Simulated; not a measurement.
**EuOs: density, localisation and related maps**

```
Eu Os
1.0
     3.56863    0.00000    0.00000
     0.00000    3.56863    0.00000
     0.00000    0.00000    3.56863
Eu Os
1 1
Direct
  0.00000 0.00000 0.00000
  0.50000 0.50000 0.50000
```

Space group Pm-3m; started from the CsCl prototype, which need not be the ambient phase; changed on purpose from its base cell (volume × 1.040); computed pressure about −3 GPa in this cell; Hubbard U of 6 eV on Eu f only; spin-polarised.

Theory: DFT PBE+U, scalar-relativistic, plane waves, PAW.

Core electrons are frozen (PAW), and the valence fields are smoothed inside the atomic spheres.

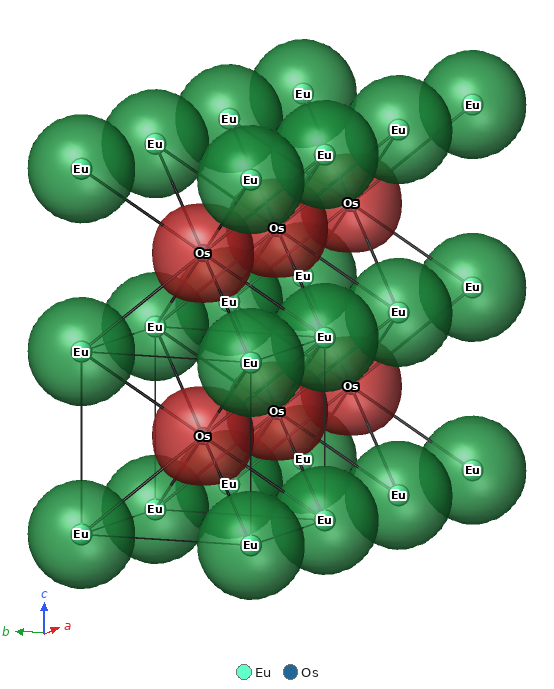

Figure 1. Isosurfaces of the magnetisation density (up minus down) at +0.1 (green) and −0.1 e/Å³ (red), seen at an oblique angle. Sticks mark near contacts.

### Describe the spin distribution.

The largest spin moments sit on Eu: +6.8 μB in one cell of 2 atoms, with smaller moments on Os (up to −1.12 μB): parallel moments on the main sites in this solution. The cell of the calculation (2 atoms) carries 5.8 μB of net spin moment.

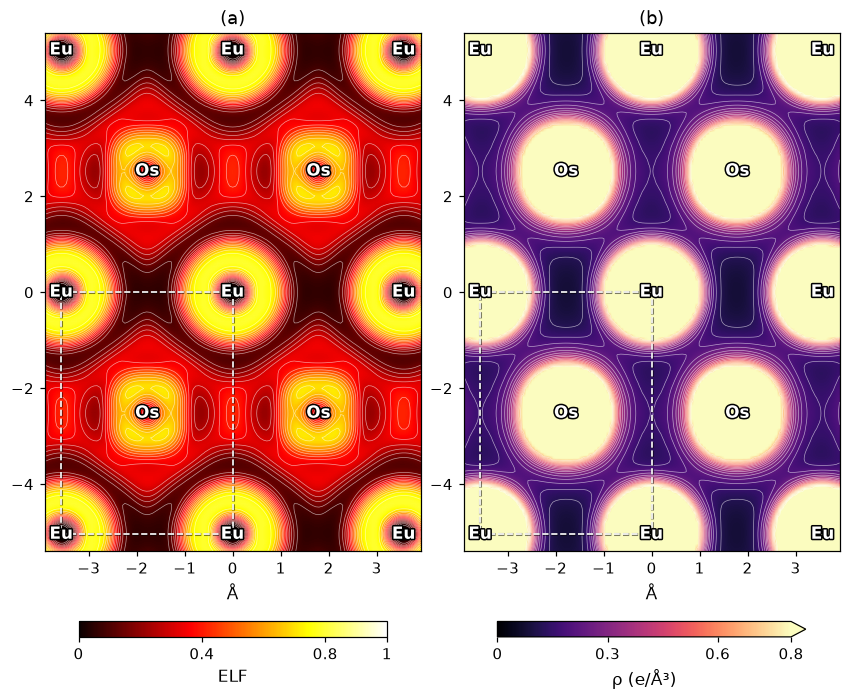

Figure 2. (a) electron localisation function; (b) valence electron density on the (011) plane of the conventional cell.

### What does the map show?

The section cuts through Eu and Os sites. Eu–Os (3.09 Å): the density is about 0.21 e/Å³ at the midpoint; the ELF is about 0.20 at the midpoint: no shared electron pair shows on this line. Between the atoms the lowest density in this plane is 0.08 e/Å³. The features right at Eu and Os lie inside the PAW spheres, where the map follows smoothed inner orbitals and isn't to be read closely.

### Metal or insulator at this level of theory?

It is gapless in this calculation (a metal or semimetal).

Run time: the PBE+U single point behind this (2 atoms in its input) needed 6.2 s of wall time on 2 threads of Arm Neoverse V2, with a peak memory of 0.41 GiB. Launch command: `dft run input.yaml --threads 2 --pin off --max-ram 2662MiB --backend cpu --events-out ev --progress --plain --runs-dir out`. The host was shared, so the time is rough. The program was a development build.
